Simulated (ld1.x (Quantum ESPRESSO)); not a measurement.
# How the scale of all radii shapes a TM potential for Ag

One potential is built and tested. Then the scale of all radii is changed, to learn what it costs or gains.

Program: ld1.x (Quantum ESPRESSO) 7.5. Reference atom: LDA (PZ), scalar-relativistic, spherical and spin-unpolarised. All values are calculated.

### Step 1. Settings

The settings as typed:

- element: silver (Ag, Z = 47)
- type: norm-conserving Troullier–Martins (Kleinman–Bylander form)
- frozen core: [Ar] 3d10
- valence charge: 19
- reference configuration: 4s2 4p6 4d10 5s1 5p0
- partial waves: 4p (bound): rc 1.30 bohr; 4d (bound): rc 2.05 bohr; 4f channel at 0.2 Ry: rc 2.10 bohr; 4s (bound): rc 1.60 bohr
- occupied shells without a wave: 5s
- local potential: the s channel
- core correction: Bessel-smoothed model core inside 0.80 bohr

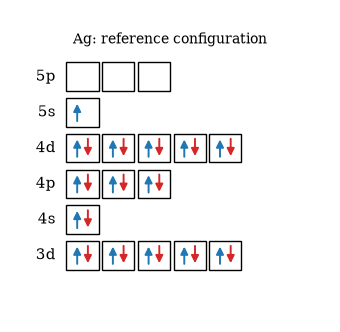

The outer shells as boxes. The arrows follow Hund's rule for the drawing; the calculation itself is spin-unpolarised.

The nodes and maxima of the atom's own shells, from an earlier all-electron run, set the scale for the radii.

All-electron outer shells of the reference configuration (LDA (PZ), scalar-relativistic, ld1.x):

```
shell  level (eV)  outermost node (bohr)  outermost maximum (bohr)
   3p     -557.22                   0.15                      0.32
   3d     -358.91                      –                      0.27
   4s      -95.08                   0.44                      0.82
   4p      -58.67                   0.44                      0.87
   4d       -7.66                   0.43                      1.04
   5s       -4.72                   1.11                      2.49
   5p       -0.85                   1.25                      3.67
```

### Step 2. The first potential

The input, Ag.in:

```
 &input
   title='Ag', zed=47., rel=1, dft='PZ', iswitch=3,
   config='[Kr] 4d10 4f-2 5s1 5p0',
   nld=4, rlderiv=2.30, eminld=-9.0, emaxld=5.0, deld=0.04
 /
 &inputp
   pseudotype=2, tm=.true., lloc=0,
   nlcc=.true., new_core_ps=.true., rcore=0.80,
   file_pseudopw='Ag.UPF', file_wfcaegen='ae.wfc', file_wfcncgen='nc.wfc', file_beta='beta', file_chi='chi'
 /
4
4P  2  1   6.00   0.00  1.30  1.30  0.0
4D  3  2  10.00   0.00  2.05  2.05  0.0
4F  4  3  -2.00   0.20  2.10  2.10  0.0
4S  1  0   2.00   0.00  1.60  1.60  0.0
 &test
   configts(1)='4s2 4p6 4d10 5s1 5p0'
 /
```

Command:

```console
$ ld1.x < Ag.in > Ag.out
```

What the program wrote to Ag.out (without the banner and most projector matrices):

```text
     Program LD1 v.7.5
     --------------------------- All-electron run ----------------------------

     Ag
     scalar relativistic calculation

     atomic number is 47.00
     dft =PZ   lsd =0 sic =0 latt =0  beta=0.20 tr2=1.0E-14
     Exchange-correlation= PZ
                           (   1   1   0   0   0   0   0)
     mesh =1237 r(mesh) =  99.46963 a.u. xmin = -7.00 dx = 0.01250
     1 Ry =  13.60569312 eV, c = 137.03599908

     n l     nl                  e(Ry)          e(Ha)          e(eV)
     1 0     1S 1( 2.00)     -1859.4430      -929.7215    -25299.0107
     2 0     2S 1( 2.00)      -273.8453      -136.9226     -3725.8549
     2 1     2P 1( 6.00)      -245.7942      -122.8971     -3344.2009
     3 0     3S 1( 2.00)       -50.1688       -25.0844      -682.5811
     3 1     3P 1( 6.00)       -40.9552       -20.4776      -557.2232
     4 0     4S 1( 2.00)        -6.9881        -3.4940       -95.0778
     4 1     4P 1( 6.00)        -4.3120        -2.1560       -58.6672
     3 2     3D 1(10.00)       -26.3791       -13.1895      -358.9056
     4 2     4D 1(10.00)        -0.5631        -0.2816        -7.6619
     5 0     5S 1( 1.00)        -0.3469        -0.1734        -4.7197
     5 1     5P 1( 0.00)        -0.0622        -0.0311        -0.8460

     final scf error:  8.3E-15 reached in  23 iterations

     Etot =  -10622.264787 Ry,   -5311.132394 Ha, -144523.274964 eV

     Ekin =   11032.502409 Ry,    5516.251205 Ha,  150104.842159 eV
     Encl =  -25685.709504 Ry,  -12842.854752 Ha, -349471.881153 eV
     Eh   =    4319.191280 Ry,    2159.595640 Ha,   58765.591092 eV
     Exc  =    -288.248972 Ry,    -144.124486 Ha,   -3921.827063 eV

     normalization and overlap integrals

     s(1S/1S) =  1.000000  <r> =   0.0311  <r2> =    0.0013  r(max) =   0.0202
     s(2S/2S) =  1.000000  <r> =   0.1351  <r2> =    0.0215  r(max) =   0.1136
     s(2P/2P) =  1.000000  <r> =   0.1177  <r2> =    0.0169  r(max) =   0.0907
     s(3S/3S) =  1.000000  <r> =   0.3692  <r2> =    0.1559  r(max) =   0.3328
     s(3P/3P) =  1.000000  <r> =   0.3681  <r2> =    0.1574  r(max) =   0.3246
     s(4S/4S) =  1.000000  <r> =   0.9111  <r2> =    0.9421  r(max) =   0.8186
     s(4P/4P) =  1.000000  <r> =   1.0003  <r2> =    1.1495  r(max) =   0.8714
     s(3D/3D) =  1.000000  <r> =   0.3460  <r2> =    0.1427  r(max) =   0.2725
     s(4D/4D) =  1.000000  <r> =   1.4215  <r2> =    2.5216  r(max) =   1.0381
     s(5S/5S) =  1.000000  <r> =   3.1080  <r2> =   11.2353  r(max) =   2.4902
     s(5P/5P) =  1.000000  <r> =   4.9934  <r2> =   30.3767  r(max) =   3.6688

     ------------------------ End of All-electron run ------------------------

     --------------------- Generating NC pseudopotential ---------------------

      Generating local pot.: lloc=0, matching radius rcloc =   1.6000

      Computing core charge for nlcc:

       r > 0.81 : true rho core
      Core charge pseudized with two Bessel functions
      Integrated core pseudo-charge :   7.28

      Wfc   4P  rcut= 1.316  Using Troullier-Martins method

      Wfc   4D  rcut= 2.064  Using Troullier-Martins method

      Wfc   4F  rcut= 2.117  Using Troullier-Martins method

     ------------------- End of pseudopotential generation -------------------

     [... the all-electron block is printed once more ...]


     Computing logarithmic derivative in   2.29589

       Warning: n=2, l=0 expected 1 nodes, found 2
       Setting wfc to zero for this iteration
       (This warning will only be printed once per wavefunction)

     Computing logarithmic derivative in   2.29589
     Computing the partial wave expansion
       no projector for channel:   0
     R is outside the sphere for l=    1 j= 0.00
     R is outside the sphere for l=    2 j= 0.00
     R is outside the sphere for l=    3 j= 0.00

     ---------------------- Testing the pseudopotential ----------------------

     Ag
     scalar relativistic calculation

     atomic number is 47.00   valence charge is 19.00
     dft =PZ   lsd =0 sic =0 latt =0  beta=0.20 tr2=1.0E-14
     mesh =1237 r(mesh) =  99.46963 xmin = -7.00 dx = 0.01250

     n l     nl             e AE (Ry)        e PS (Ry)    De AE-PS (Ry)
     1 0     4S   1( 2.00)       -6.98809       -7.01157        0.02348  !
     2 1     4P   1( 6.00)       -4.31196       -4.33358        0.02163  !
     3 2     4D   1(10.00)       -0.56314       -0.58140        0.01826  !
     2 0     5S   1( 1.00)       -0.34689       -0.54589        0.19900  !
     3 1     5P   1( 0.00)       -0.06218       -0.08084        0.01865  !

     eps = 3.3E-15  iter = 22

     Etot =  -10622.264787 Ry,   -5311.132394 Ha, -144523.274964 eV
     Etotps =  -315.381668 Ry,    -157.690834 Ha,   -4290.986185 eV

     Ekin =     103.519804 Ry,      51.759902 Ha,    1408.458684 eV
     Encl =    -616.113369 Ry,    -308.056684 Ha,   -8382.649421 eV
     Ehrt =     258.516764 Ry,     129.258382 Ha,    3517.299753 eV
     Ecxc =     -49.409768 Ry,     -24.704884 Ha,    -672.254135 eV
     (Ecc =     -17.738608 Ry,      -8.869304 Ha,    -241.346051 eV)
     Epseu=     -11.895099 Ry,      -5.947549 Ha,    -161.841066 eV

     ---------------------- End of pseudopotential test ----------------------
```

It took 3.5 s on 1 thread, shared host. (Generation and the later configuration tests together.)

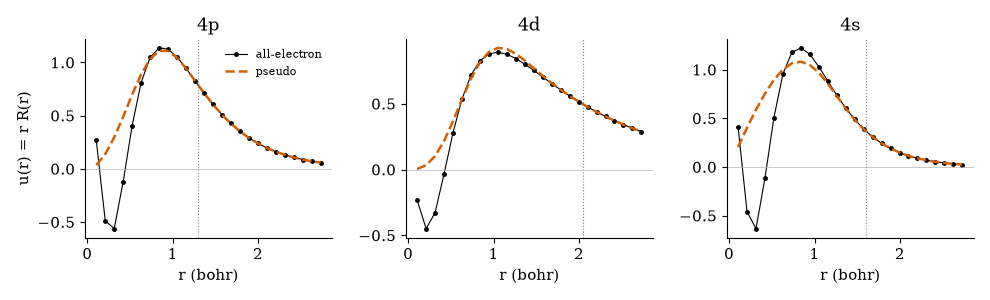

Bound waves of the atom and their pseudo partners (4p, 4d, 4s), with the matching radii dotted. The curves join 26 sampled radii, too few to resolve the innermost nodes.

(Part 1 of 3 ends here.)
